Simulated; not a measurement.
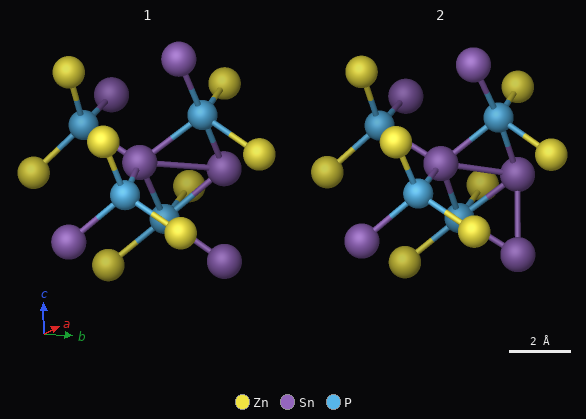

Two geometries of a defect cell of composition Zn16Sn17P32 (cell charge +3), drawn at one scale. One is the start of a relaxation, the other its converged end. A ball-and-stick model of the atoms within 4.2 Å of the atom that moves most (axes of the cell of the calculation (origin shifted)), seen from a free direction.

Computed with an electronic-structure code, DFT, PBEsol, PAW, plane waves. Set-up: plane-wave cutoff 420 eV; k-point mesh 1 × 1 × 1; mesh shifted by (0.25, 0.25, 0.25); collinear spin; atoms relaxed in a fixed cell; force threshold 0.03 eV/Å; at most 80 steps.

Which one is relaxed?

Structure 1 is the relaxed one. The atoms of the start lie slightly off their symmetric places, so part of the fall in energy undoes that. The atom that moves furthest is a Sn atom (0.30 Å along −b). By element the largest moves are Sn 0.30 Å, P 0.23 Å, Zn 0.16 Å. The cell doesn't change. Some distances before and after: Sn–Sn 2.711 → 3.125 Å, Sn–Sn 2.802 → 3.081 Å, P–Zn 2.360 → 2.587 Å, P–Zn 2.368 → 2.539 Å. Among the angles between lasting bonds that change: P–Sn–P 106.4° → 117.4°, Sn–P–Sn 102.1° → 109.9°, Sn–P–Sn 65.4° → 73.0°. The energy falls by 2.493 eV per cell of the calculation in 7 geometry steps. Largest force component: 3.8 eV/Å at the start, 0.0065 eV/Å at the end. The run took 9.8 s on 1 × NVIDIA GB200 with 8 threads of Arm Neoverse-V2, peak memory 2.1 GiB.

Limits of the set-up: the cell is charged, on a uniform background, and energies carry no finite-size correction.
